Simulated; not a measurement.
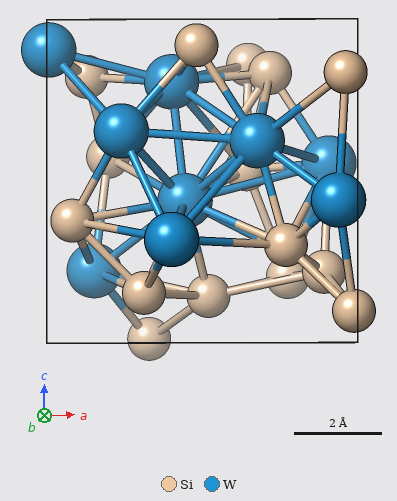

Starting frame of a dynamics run of an amorphous cell of composition Si5W3 (24 atoms in the cell). The picture is a ball-and-stick view of the simulation cell, seen along the b axis. Bonds to atoms that aren't drawn are left out.

Computed with DFT PBE, scalar-relativistic, plane waves, PAW.

The input:
```yaml
crystal:
  lattice:
    - [7.204199, -0.081882, 0.007051]
    - [-0.081882, 7.490234, 0.162359]
    - [0.007051, 0.162359, 7.495186]
  atoms:
    - { symbol: Si, position: [0.6378861458, 0.8250812248, 0.5318718589] }
    - { symbol: Si, position: [0.8874388064, 0.5718273674, 0.2145084828] }
    - { symbol: Si, position: [0.1250798954, 0.724300349, 0.8190032607] }
    - { symbol: Si, position: [0.9838583132, 0.2057571673, 0.0937227706] }
    - { symbol: Si, position: [0.9571196424, 0.0128754261, 0.8314091502] }
    - { symbol: Si, position: [0.5162051475, 0.6879528737, 0.1407386828] }
    - { symbol: Si, position: [0.1937279551, 0.8779561789, 0.5718569855] }
    - { symbol: Si, position: [0.6434545508, 0.9357727089, 0.8550076042] }
    - { symbol: Si, position: [0.325757191, 0.9821078106, 0.0086661579] }
    - { symbol: Si, position: [0.770989513, 0.9092966013, 0.1988665252] }
    - { symbol: Si, position: [0.3088235677, 0.4018651486, 0.1510180002] }
    - { symbol: Si, position: [0.4777423079, 0.2226177094, 0.9156297262] }
    - { symbol: Si, position: [0.078709636, 0.3632379171, 0.374779679] }
    - { symbol: Si, position: [0.7139108974, 0.643805281, 0.8297601792] }
    - { symbol: Si, position: [0.7652410978, 0.2766707242, 0.2977749889] }
    - { symbol: W, position: [0.1490289454, 0.7461871354, 0.2200570961] }
    - { symbol: W, position: [0.4411140389, 0.4889366832, 0.4355915095] }
    - { symbol: W, position: [0.9343513837, 0.0665907532, 0.4365679048] }
    - { symbol: W, position: [0.3976879293, 0.5041850138, 0.8030983453] }
    - { symbol: W, position: [0.9034107942, 0.6380507851, 0.5505310085] }
    - { symbol: W, position: [0.0030403993, 0.4570181823, 0.90246237] }
    - { symbol: W, position: [0.6728757695, 0.2489284948, 0.6204933064] }
    - { symbol: W, position: [0.2363447769, 0.220806448, 0.6511894536] }
    - { symbol: W, position: [0.3978675797, 0.0302040094, 0.3157331745] }
  symmetry: { detect: false }
basis:
  ecutwfc: 420
  xc_grid: 1
kpoints:
  mp_grid: { grid: [1, 1, 1], shift: [0.25, 0.25, 0.25] }
hamiltonian:
  xc: pbe
scf:
  occupations: { method: fermi_dirac, width: 0.3051 }
  lower_state_search: "off"
  convergence: { dr2_threshold: 1.0e-05 }
output:
  forces: true
  stress: true
md:
  timestep: 3.0
  n_steps: 66
  ensemble: nvt_langevin
  friction: 0.005
  temperature: 3540.0
  initial_velocities: maxwell_boltzmann
  seed: 9305
```

Run as
```bash
dft run input.yaml --threads 2 --pin off --max-ram 5120MiB --backend cpu --events-out ev --progress --plain --runs-dir out
```

Question: What does the trajectory do?

Answer: The mean temperature in the second half is 3506 K (standard deviation 346 K). The potential energy still changes at the end, so equilibrium isn't shown. The potential energy in the second half lies on average 43.2 meV per atom above the first frame. The mean pressure there is 4.1 GPa. Root-mean-square distances from the starting positions over the second half, with the common drift of all atoms taken out: Si 0.91 Å, W 0.63 Å. That is already a fair part of the typical shortest distance between atoms in the first frame, about 2.3 Å and still growing, as in a liquid, though 198 fs is too short to measure diffusion. Bond changes: 21 Si–Si bonds break between 30 fs and 195 fs; 11 Si–Si bonds form between 39 fs and 189 fs; one Si–Si contact opens and closes in turn.

Along the run (each row but the first and the last is the mean over the interval that it begins):

```
time (fs)  potential energy (meV/atom)  T (K)  p (GPa)
      0.0                          0.0   3392      0.2
     18.0                         14.8   3564     -0.1
     36.0                         20.5   3395      0.2
     54.0                         11.5   3610      0.0
     72.0                         52.0   3040      0.2
     90.0                          3.9   3174     -0.9
    108.0                          6.0   3159      0.3
    126.0                          9.5   3808      2.7
    144.0                         83.8   3237      5.2
    162.0                         82.2   3518      6.6
    180.0                         70.8   3750      7.9
    198.0                         31.2   4057      8.0
```

The paths of the atoms:

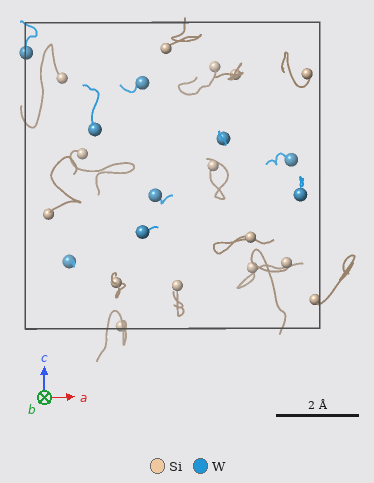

Limits of the set-up: the periodic images lie only 7.2 Å apart, so the values are limited by the cell's size.

Cost: 8.4 min on 2 threads of AMD EPYC (Zen 3) (shared host), peak memory 0.64 GiB.
